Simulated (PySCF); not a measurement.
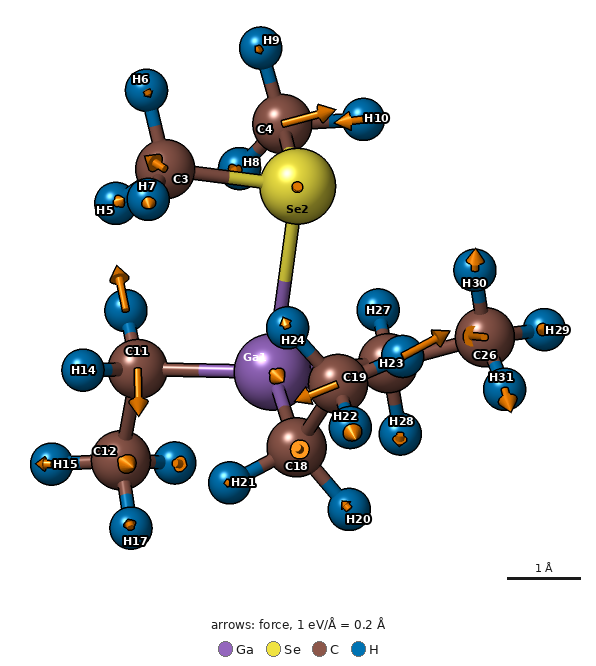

Starting geometry of C8H21GaSe with the computed forces as orange arrows. Style: ball-and-stick. Shown at a tilt.

The start comes from GFN2-xTB. Its atoms were then displaced at random by about 0.03 Å.

The calculation used PySCF 2.14.0, density-fitted response routines, PBE0-D3(BJ)/def2-SVP geometry optimisation, gas phase. 

### Is this structure relaxed? If not, where do the atoms go?

It isn't relaxed: the largest force vector, on a C atom, is 4.25 eV/Å. The final displacements have little in common with the starting forces (cosine between the two patterns 0.27). An H atom moves most after the best rigid fit: 0.32 Å. Largest moves by element: H 0.32 Å, C 0.14 Å, Se 0.13 Å, Ga 0.13 Å. Among the contacts that change: C–Ga 2.195 → 2.006 Å, Ga–Se 2.799 → 2.682 Å, C–H 1.011 → 1.103 Å, C–H 1.177 → 1.098 Å. Among the angles between lasting bonds that change: H–C–H 119.7° → 110.9°, C–C–H 106.4° → 113.2°, Se–C–H 113.6° → 106.8°. Over 11 geometry steps the energy falls by 127.4 kJ/mol.

Cost: the PBE0-D3(BJ)/def2-SVP geometry optimisation behind this (31 atoms in its input) took 4.9 min on 2 threads of AMD EPYC 9R45, with a peak memory of 2.2 GiB. The host was shared with other jobs, which can slow a run.
